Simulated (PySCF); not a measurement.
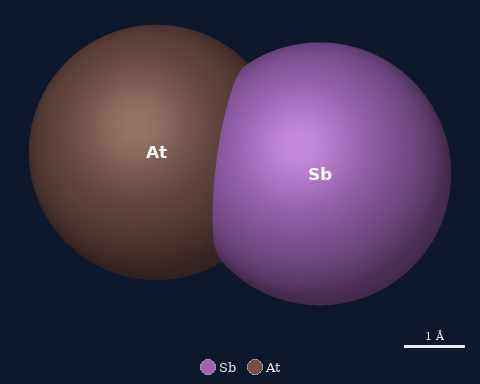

A diatomic species, drawn at its SCS-MP2/cc-pVDZ(-PP) (UHF) bond length. The species is neutral and a spin triplet. Singly occupied orbitals: π↑↑. Program: PySCF 2.14.0; Sb cc-pVDZ-PP with ECP28, At cc-pVDZ-PP with ECP60; scalar-relativistic core potentials.

Give the equilibrium distance, the harmonic wavenumber and the dissociation energy to ground-configuration atoms with HF/cc-pVDZ(-PP) (UHF); PBE/cc-pVDZ(-PP) (UKS); SCS-MP2/cc-pVDZ(-PP) (UHF); wB97X/cc-pVDZ(-PP) (UKS).

The species is SbAt.

```json
{"level": "HF/cc-pVDZ(-PP) (UHF)", "r_e (Å)": "2.840", "ω_e (cm⁻¹)": "169", "D_e (eV)": "0.74"}
{"level": "PBE/cc-pVDZ(-PP) (UKS)", "r_e (Å)": "2.816", "ω_e (cm⁻¹)": "174", "D_e (eV)": "2.35"}
{"level": "SCS-MP2/cc-pVDZ(-PP) (UHF)", "r_e (Å)": "2.834", "ω_e (cm⁻¹)": "178", "D_e (eV)": "1.51"}
{"level": "wB97X/cc-pVDZ(-PP) (UKS)", "r_e (Å)": "2.782", "ω_e (cm⁻¹)": "186", "D_e (eV)": "2.20"}
```
